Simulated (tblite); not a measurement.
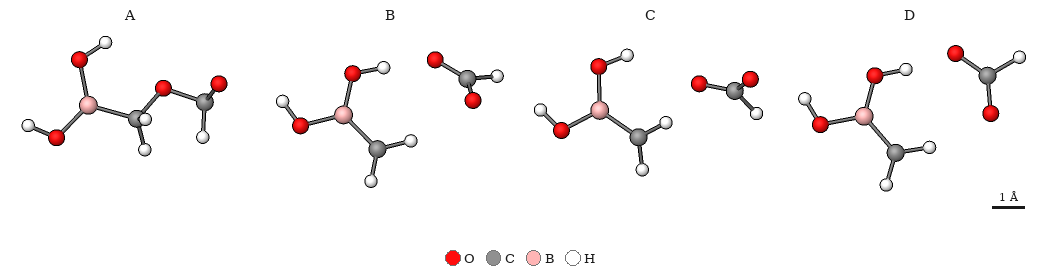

4 geometries from one relaxation of C2H5BO4 (charge −1, multiplicity 2), in shuffled order. The picture is a ball-and-stick view, seen face on.

Level of theory: tblite, GFN2-xTB geometry optimisation, gas phase. 

Q: Put them in the order of the run, from the start to the converged end.

A: A, C, B, D. They are steps 0, 40, 111, 169, at +268.1 kJ/mol, +41.4 kJ/mol, +5.89 kJ/mol relative to the last. Over 169 geometry steps the energy falls by 268.1 kJ/mol. The atom that moves furthest after the best rigid fit is an H atom (2.76 Å). By element the largest moves are H 2.76 Å, C 1.31 Å, O 1.17 Å, B 0.46 Å. Among the contacts that change: C–O 1.407 → 3.716 Å, C–C 2.233 → 3.795 Å, C–O 1.424 → 1.226 Å, C–O 1.377 → 1.240 Å. Bonds break: C–O (1.41 → 3.72 Å). Bond angles that change, for instance: O–C–O 105.7° → 131.0°, B–C–H 108.5° → 120.5°, O–C–H 103.7° → 115.3°.

Time and hardware: the GFN2-xTB geometry optimisation behind this (12 atoms in its input) took 0.91 s (wall time) on one thread of Arm Neoverse V1, with a peak memory of 0.18 GiB. The host was shared, so the time is rough.
